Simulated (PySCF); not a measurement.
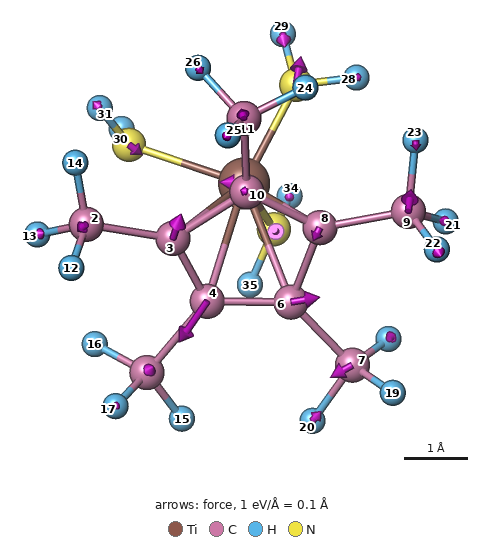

Starting geometry of C$_{10}$H$_{21}$N$_{3}$Ti with the computed forces as purple arrows. Style: ball-and-stick. Shown at a tilt.

The start comes from GFN2-xTB. Its atoms were then displaced at random by about 0.03 Å.

Method: PBE0-D3(BJ)/def2-SVP geometry optimisation, gas phase (PySCF). 

Q: What follows when this structure is relaxed?

A: It isn't relaxed: the largest force vector, on a C atom, is 8.72 eV/Å. The final displacements have little in common with the starting forces (cosine between the two patterns 0.16). Over 26 geometry steps the energy falls by 2.341 eV. The atom that moves furthest after the best rigid fit is an H atom (0.59 Å). By element the largest moves are H 0.59 Å, C 0.16 Å, N 0.13 Å, Ti 0.09 Å. Near-neighbour distances that change, for instance: N–Ti 2.019 → 1.898 Å, C–C 1.613 → 1.494 Å, N–Ti 1.779 → 1.896 Å, C–Ti 2.296 → 2.387 Å. Among the angles between lasting bonds that change: Ti–N–H 115.5° → 130.3°, C–C–C 116.9° → 107.9°, Ti–C–C 130.8° → 123.1°. Among other motions, torsion angles change about C–C by about 20°.

A run of the PBE0-D3(BJ)/def2-SVP geometry optimisation behind this (35 atoms in its input) needed 19 min (wall time) on 2 threads of AMD EPYC 9R45, with a peak memory of 3.2 GiB. The host was shared, so the time is rough.
